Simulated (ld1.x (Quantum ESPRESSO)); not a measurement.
**A PAW potential for nitrogen, from input to tests**

Do these settings give a usable potential? It is generated, then checked for transferability, scattering, ghosts and hardness.

Program: ld1.x (Quantum ESPRESSO) 7.5. Reference atom: PBEsol, scalar-relativistic, spherical and spin-unpolarised. All values are calculated.

### 1 The atom and the settings

Typed settings, in words:

* element: nitrogen (N, Z = 7)
* type: PAW
* frozen core: [He]
* valence charge: 5
* reference configuration: 2s1.5 2p3.5
* partial waves: 2s (bound): rcut 0.55, rcutus 0.70 bohr; 2s channel at -0.9 Ry: rcut 0.55, rcutus 0.70 bohr; 2p (bound): rcut 1.05, rcutus 1.35 bohr; 2p channel at 1.3 Ry: rcut 1.05, rcutus 1.35 bohr
* local potential: all-electron potential smoothed inside 0.70 bohr (lloc = -1)
* core correction: Bessel-smoothed model core inside 0.40 bohr
* augmentation charge: PSQ, inside the norm-conserving radii

### 2 Generation

Input file N.in:

```
 &input
   title='N', zed=7., rel=1, dft='PBESOL', iswitch=3,
   config='[He] 2s1.5 2p3.5',
   nld=2, rlderiv=1.50, eminld=-3.0, emaxld=5.0, deld=0.02
 /
 &inputp
   pseudotype=3, lpaw=.true., tm=.true., lloc=-1, rcloc=0.70,
   nlcc=.true., new_core_ps=.true., rcore=0.40,
   which_augfun='PSQ', rmatch_augfun_nc=.true.,
   file_pseudopw='N.UPF', file_wfcaegen='ae.wfc', file_wfcncgen='nc.wfc', file_beta='beta', file_chi='chi', file_wfcusgen='us.wfc'
 /
4
2S  1  0   1.50   0.00  0.55  0.70  0.0
2S  1  0   0.00  -0.90  0.55  0.70  0.0
2P  2  1   3.50   0.00  1.05  1.35  0.0
2P  2  1   0.00   1.30  1.05  1.35  0.0
 &test
   configts(1)='2s1.5 2p3.5'
 /
```

Launch:

```console
$ ld1.x < N.in > N.out
```

What the program wrote to N.out (without the banner and most projector matrices):

```text
     Program LD1 v.7.5
     --------------------------- All-electron run ----------------------------

     N
     scalar relativistic calculation

     atomic number is  7.00
     dft =PBESOL   lsd =0 sic =0 latt =0  beta=0.20 tr2=1.0E-14
     Exchange-correlation= PBESOL
                           (   1   4  10   8   0   0   0)
     mesh =1085 r(mesh) =  99.89202 a.u. xmin = -7.00 dx = 0.01250
     1 Ry =  13.60569312 eV, c = 137.03599908

     n l     nl                  e(Ry)          e(Ha)          e(eV)
     1 0     1S 1( 2.00)       -28.1866       -14.0933      -383.4979
     2 0     2S 1( 1.50)        -1.3735        -0.6868       -18.6877
     2 1     2P 1( 3.50)        -0.5331        -0.2666        -7.2533

     final scf error:  3.7E-15 reached in  30 iterations

     Etot =    -108.063704 Ry,     -54.031852 Ha,   -1470.281593 eV

     Ekin =     107.788828 Ry,      53.894414 Ha,    1466.541718 eV
     Encl =    -254.743112 Ry,    -127.371556 Ha,   -3465.956613 eV
     Eh   =      51.514101 Ry,      25.757051 Ha,     700.885055 eV
     Exc  =     -12.623521 Ry,      -6.311761 Ha,    -171.751753 eV

     normalization and overlap integrals

     s(1S/1S) =  1.000000  <r> =   0.2302  <r2> =    0.0717  r(max) =   0.1483
     s(2S/2S) =  1.000000  <r> =   1.3217  <r2> =    2.1206  r(max) =   1.0167
     s(2P/2P) =  1.000000  <r> =   1.4770  <r2> =    2.8809  r(max) =   0.9793

     ------------------------ End of All-electron run ------------------------

     --------------------- Generating PAW atomic setup --------------------

      Generating local potential from pseudized AE potential:
      Matching radius rcloc =   0.7000

      Local pseudo, rcloc= 0.708 Estimated cut-off energy=    47.15 Ry

      Computing core charge for nlcc:

       r > 0.40 : true rho core
      Core charge pseudized with two Bessel functions
      Integrated core pseudo-charge :   1.31
      Wfc-us  2S rcutus= 0.708  Estimated cut-off energy=    81.05 Ry
      Wfc-us  2S rcutus= 0.708  Estimated cut-off energy=    81.61 Ry
      Wfc-us  2P rcutus= 1.355  Estimated cut-off energy=    41.84 Ry
      Wfc-us  2P rcutus= 1.355  Estimated cut-off energy=    52.05 Ry

     Required augmentation: PSQ   radius:    1.350000

     Q pseudized with Bessel functions
     Expected ecutrho=     570.8153 due to l1=  0   l2=  1

     Estimated PAW energy =  -26.751184 Ryd

     The PAW screened D coefficients
     0.77207     1.13207     0.00000     0.00000
     1.13207     1.65945     0.00000     0.00000
     0.00000     0.00000    -0.27194    -0.17532
     0.00000     0.00000    -0.17532    -0.08619

     The PAW descreened D coefficients (US)
     1.15661     1.67859     0.00000     0.00000
     1.67859     2.43591     0.00000     0.00000
     0.00000     0.00000     0.57695     0.72023
     0.00000     0.00000     0.72023     0.74580

     ------------------- End of pseudopotential generation -------------------

     [... the all-electron block is printed once more ...]


     Computing logarithmic derivative in   1.50736
     Computing logarithmic derivative in   1.50736
     Computing the partial wave expansion
     R is outside the sphere for l=    0 j= 0.00
     R is outside the sphere for l=    0 j= 0.00
     R is outside the sphere for l=    1 j= 0.00
     R is outside the sphere for l=    1 j= 0.00

     ---------------------- Testing the pseudopotential ----------------------

     N
     scalar relativistic calculation

     atomic number is  7.00   valence charge is  5.00
     dft = SLA  PW   PSX  PSC   lsd =0 sic =0 latt =0  beta=0.20 tr2=1.0E-14
     mesh =1085 r(mesh) =  99.89202 xmin = -7.00 dx = 0.01250

     n l     nl             e AE (Ry)        e PS (Ry)    De AE-PS (Ry)
     1 0     2S   1( 1.50)       -1.37352       -1.37353        0.00001
     2 1     2P   1( 3.50)       -0.53311       -0.53311        0.00001

     eps = 5.9E-16  iter =  4

     Etot =    -108.063704 Ry,     -54.031852 Ha,   -1470.281593 eV
     Etotps =   -26.751218 Ry,     -13.375609 Ha,    -363.968858 eV

     Ekin =      19.920734 Ry,       9.960367 Ha,     271.035398 eV
     Encl =     -50.269687 Ry,     -25.134844 Ha,    -683.953939 eV
     Ehrt =      16.221253 Ry,       8.110626 Ha,     220.701385 eV
     Ecxc =     -12.623517 Ry,      -6.311759 Ha,    -171.751702 eV
     (Ecc =      -3.581076 Ry,      -1.790538 Ha,     -48.723016 eV)

     ---------------------- End of pseudopotential test ----------------------
```

Wall time 2.9 s (1 thread of Intel Xeon Platinum 8488C, shared host). This counts the later configuration tests of the new file too.

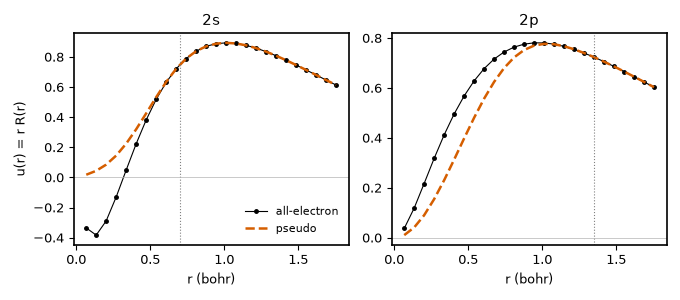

Bound waves of the atom and their pseudo partners (2s, 2p), with the matching radii dotted. The curves join 26 sampled radii.

### 3 Testing the new file in other configurations

Input file N.test.in:

```
 &input
   title='N', zed=7., rel=1, dft='PBESOL', iswitch=2,
   config='[He] 2s1.5 2p3.5'
 /
 &test
   file_pseudo='N.UPF', nconf=8,
   configts(1)='2s1.5 2p3.5',
   configts(2)='2s2 2p3',
   configts(3)='2s2 2p2',
   configts(4)='2s2 2p1',
   configts(5)='2s2 2p2.5',
   configts(6)='2s1 2p3',
   configts(7)='2s1 2p0',
   configts(8)='2s2 2p0'
 /
```

Launch:

```console
$ ld1.x < N.test.in > N.test.out
```

N.test.out, the pseudopotential blocks:

```text
     ---------------------- Testing the pseudopotential ----------------------

     N
     scalar relativistic calculation

     atomic number is  7.00   valence charge is  5.00
     dft =SLA  PW   PSX  PSC   lsd =0 sic =0 latt =0  beta=0.20 tr2=1.0E-14
     mesh =1085 r(mesh) =  99.89202 xmin = -7.00 dx = 0.01250

     n l     nl             e AE (Ry)        e PS (Ry)    De AE-PS (Ry)
     1 0     2S   1( 1.50)       -1.37352       -1.37353        0.00001
     2 1     2P   1( 3.50)       -0.53311       -0.53311        0.00001

     eps = 6.0E-16  iter =  4

     Etot =    -108.063704 Ry,     -54.031852 Ha,   -1470.281593 eV
     Etotps =   -26.751218 Ry,     -13.375609 Ha,    -363.968858 eV

     Ekin =      19.920734 Ry,       9.960367 Ha,     271.035398 eV
     Encl =     -50.269687 Ry,     -25.134844 Ha,    -683.953939 eV
     Ehrt =      16.221253 Ry,       8.110626 Ha,     220.701385 eV
     Ecxc =     -12.623517 Ry,      -6.311759 Ha,    -171.751702 eV
     (Ecc =      -3.581076 Ry,      -1.790538 Ha,     -48.723016 eV)

     ---------------------- End of pseudopotential test ----------------------

     ---------------------- Testing the pseudopotential ----------------------

     N
     [...]
     n l     nl             e AE (Ry)        e PS (Ry)    De AE-PS (Ry)
     1 0     2S   1( 2.00)       -1.35647       -1.35645       -0.00002
     2 1     2P   1( 3.00)       -0.51714       -0.51715        0.00001

     eps = 7.4E-15  iter =  9

     Etot =    -108.483644 Ry,     -54.241822 Ha,   -1475.995173 eV
     Etotps =   -27.171156 Ry,     -13.585578 Ha,    -369.682406 eV
     dEtot_ae =      -0.419940 Ry
     dEtot_ps =      -0.419938 Ry,   Delta E=      -0.000002 Ry

     [...]
     ---------------------- End of pseudopotential test ----------------------

     ---------------------- Testing the pseudopotential ----------------------

     N
     [...]
     n l     nl             e AE (Ry)        e PS (Ry)    De AE-PS (Ry)
     1 0     2S   1( 2.00)       -2.37440       -2.37436       -0.00004
     2 1     2P   1( 2.00)       -1.51394       -1.51392       -0.00002

     eps = 6.1E-15  iter =  7

     Etot =    -107.489880 Ry,     -53.744940 Ha,   -1462.474316 eV
     Etotps =   -26.177364 Ry,     -13.088682 Ha,    -356.161177 eV
     dEtot_ae =       0.573824 Ry
     dEtot_ps =       0.573854 Ry,   Delta E=      -0.000030 Ry

     [...]
     ---------------------- End of pseudopotential test ----------------------

     ---------------------- Testing the pseudopotential ----------------------

     N
     [...]
     n l     nl             e AE (Ry)        e PS (Ry)    De AE-PS (Ry)
     1 0     2S   1( 2.00)       -3.59861       -3.59870        0.00009
     2 1     2P   1( 1.00)       -2.74620       -2.74627        0.00007

     eps = 3.6E-16  iter =  6

     Etot =    -105.377725 Ry,     -52.688863 Ha,   -1433.736989 eV
     Etotps =   -24.065152 Ry,     -12.032576 Ha,    -327.423077 eV
     dEtot_ae =       2.685979 Ry
     dEtot_ps =       2.686065 Ry,   Delta E=      -0.000087 Ry

     [...]
     ---------------------- End of pseudopotential test ----------------------

     ---------------------- Testing the pseudopotential ----------------------

     N
     [...]
     n l     nl             e AE (Ry)        e PS (Ry)    De AE-PS (Ry)
     1 0     2S   1( 2.00)       -1.83603       -1.83600       -0.00003
     2 1     2P   1( 2.50)       -0.98296       -0.98295       -0.00001

     eps = 8.5E-15  iter =  9

     Etot =    -108.111540 Ry,     -54.055770 Ha,   -1470.932443 eV
     Etotps =   -26.799037 Ry,     -13.399519 Ha,    -364.619478 eV
     dEtot_ae =      -0.047837 Ry
     dEtot_ps =      -0.047820 Ry,   Delta E=      -0.000017 Ry

     [...]
     ---------------------- End of pseudopotential test ----------------------

     ---------------------- Testing the pseudopotential ----------------------

     N
     [...]
     n l     nl             e AE (Ry)        e PS (Ry)    De AE-PS (Ry)
     1 0     2S   1( 1.00)       -2.38344       -2.38352        0.00008
     2 1     2P   1( 3.00)       -1.52190       -1.52192        0.00002

     eps = 9.6E-15  iter =  6

     Etot =    -106.628866 Ry,     -53.314433 Ha,   -1450.759623 eV
     Etotps =   -25.316325 Ry,     -12.658162 Ha,    -344.446142 eV
     dEtot_ae =       1.434838 Ry
     dEtot_ps =       1.434893 Ry,   Delta E=      -0.000055 Ry

     [...]
     ---------------------- End of pseudopotential test ----------------------

     ---------------------- Testing the pseudopotential ----------------------

     N
     [...]
     n l     nl             e AE (Ry)        e PS (Ry)    De AE-PS (Ry)
     1 0     2S   1( 1.00)       -6.41075       -6.41363        0.00288
     2 1     2P   1( 0.00)       -5.66962       -5.67217        0.00255

     eps = 3.9E-15  iter =  6

     Etot =     -96.234359 Ry,     -48.117179 Ha,   -1309.335152 eV
     Etotps =   -14.919643 Ry,      -7.459821 Ha,    -202.992079 eV
     dEtot_ae =      11.829345 Ry
     dEtot_ps =      11.831575 Ry,   Delta E=      -0.002230 Ry

     [...]
     ---------------------- End of pseudopotential test ----------------------

     ---------------------- Testing the pseudopotential ----------------------

     N
     [...]
     n l     nl             e AE (Ry)        e PS (Ry)    De AE-PS (Ry)
     1 0     2S   1( 2.00)       -4.98722       -4.98797        0.00075
     2 1     2P   1( 0.00)       -4.17580       -4.17649        0.00068

     eps = 8.7E-15  iter =  6

     Etot =    -101.931767 Ry,     -50.965884 Ha,   -1386.852344 eV
     Etotps =   -20.618800 Ry,     -10.309400 Ha,    -280.533072 eV
     dEtot_ae =       6.131937 Ry
     dEtot_ps =       6.132417 Ry,   Delta E=      -0.000480 Ry

     [...]
     ---------------------- End of pseudopotential test ----------------------
```

The tests as a table, with energies relative to 2s1.5 2p3.5.

```tsv
valence configuration	charge	ΔE all-electron (eV)	error AE − PS (meV)
2s2 2p3	0	-5.714	0.0
2s2 2p2	+1	7.807	-0.4
2s2 2p1	+2	36.545	-1.2
2s2 2p2.5	+0.5	-0.651	-0.2
2s1 2p3	+1	19.522	-0.7
2s1 2p0	+4	160.946	-30
2s2 2p0	+3	83.429	-6.5
```

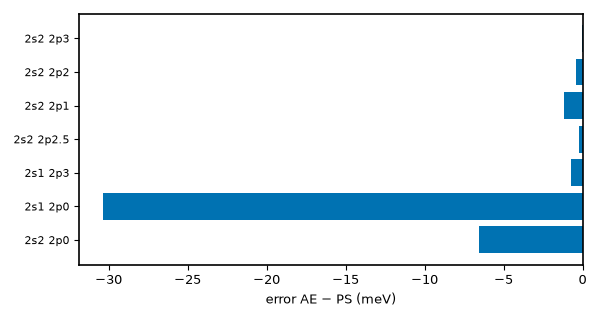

Error of the potential in each test configuration.

### 4 Does it scatter like the atom?

Taken from the files of the generation run. The phase is arctan(r·u′/u) with u = r·R, unwrapped, with energies in Ry. A pole is an energy at which the radial function vanishes at the test radius. The pseudo phase is shifted by a multiple of π to meet the all-electron one at the reference energy. Levels narrower than the energy grid can be missing from the poles. The last column is the largest difference on the grid between −1 and +1 Ry.

| channel | radius (bohr) | reference (Ry) | poles AE | poles PS | window around the reference with phases within 0.05 rad (Ry) | largest difference near zero (rad) |
| --- | --- | --- | --- | --- | --- | --- |
| s | 1.51 | -1.37 | 1.18 | 1.18 | the whole range | 0.000 |
| p | 1.51 | -0.53 | 1.54 | 1.54 | the whole range | 0.000 |

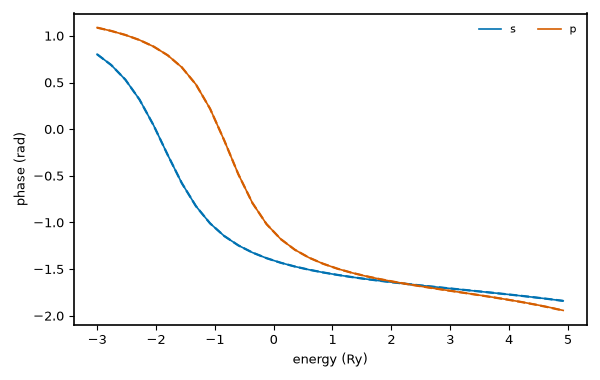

All-electron (solid) and pseudo (dashed) phases against energy.

### 5 Cutoff and ghost test in a Bessel basis

A separate test, outside the generator: the pseudo-atom's Hamiltonian at the reference potential is diagonalised in spherical Bessel functions j_l(qr) that vanish at 20 bohr, with q² up to the cutoff.

All-electron valence levels (Ry): 2s -1.3735, 2p -0.5331. The lowest levels of each channel (Ry) by cutoff; the last column sums, over occupied levels, occupation times the distance from the level at 400 Ry. A positive value at high cutoff is not a bound level.

| cutoff (Ry) | s #1 | s #2 | p #1 | d #1 | f #1 | Σ f·Δε (mRy) |
| --- | --- | --- | --- | --- | --- | --- |
| 8 | -1.3853 | -0.0119 | -0.1605 | 0.0770 | 0.1195 | 1321.8 |
| 12 | -1.3916 | -0.0123 | -0.2802 | 0.0770 | 0.1195 | 912.5 |
| 18 | -1.3935 | -0.0123 | -0.4240 | 0.0770 | 0.1195 | 411.9 |
| 25 | -1.3974 | -0.0123 | -0.5062 | 0.0770 | 0.1195 | 130.1 |
| 35 | -1.4005 | -0.0123 | -0.5312 | 0.0770 | 0.1195 | 47.0 |
| 45 | -1.4008 | -0.0124 | -0.5329 | 0.0770 | 0.1195 | 41.7 |
| 55 | -1.4170 | -0.0202 | -0.5329 | 0.0770 | 0.1195 | 65.8 |
| 70 | -4.5124 | -1.3684 | -0.5331 | 0.0770 | 0.1195 | 8.0 |
| 90 | -7.8198 | -1.3732 | -0.5331 | 0.0770 | 0.1195 | 0.6 |
| 110 | -9.0926 | -1.3733 | -0.5331 | 0.0770 | 0.1195 | 0.5 |
| 400 | -9.7255 | -1.3736 | -0.5331 | 0.0770 | 0.1195 | 0.0 |

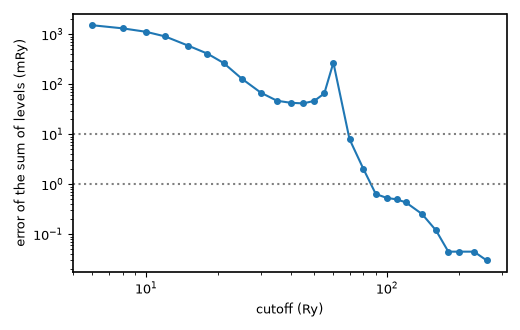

Occupation-weighted error of the valence levels against the cutoff; the dotted lines mark 10 and 1 mRy.

The sum stays within 10 mRy from 70 Ry and within 1 mRy from 90 Ry. The sum leaves out empty levels, which can need more. Ghost test: ghost state, bound below the all-electron valence or empty levels of the same l: s at -132.3 eV.

### 6 Results

| quantity | value |
| --- | --- |
| cutoffs for 10 and 1 mRy, occupied levels | 70 Ry and 90 Ry |
| bound ghosts | s at -132.32 eV |
| largest test error (AE − PS) | -30 meV, for 2s1 2p0 |
| largest phase difference near zero energy, channels read | 0.000 rad |
| lowest eigenvalue of the overlap (Bessel basis) | 0.712 (s) |
| density cutoff estimated by the generator | 571 Ry |

It has a bound ghost (s), a state that the atom doesn't have, and that rules the file out. The worst unpolarised test, 2s1 2p0, is off by 30 meV on 160.9 eV; by total energies transferability rates as fair. That test lies far up in energy; among those under 40 eV, nearer to bonding, the largest error is 1.2 meV. By its cutoff, 70 Ry for the looser tolerance, it is of middling hardness. The slowest occupied level is 2s: taken alone it needs 90 Ry to come within 1 mRy, against 40 Ry for 2p. Near zero energy the phases of the channels with partial waves agree within 0.001 rad.
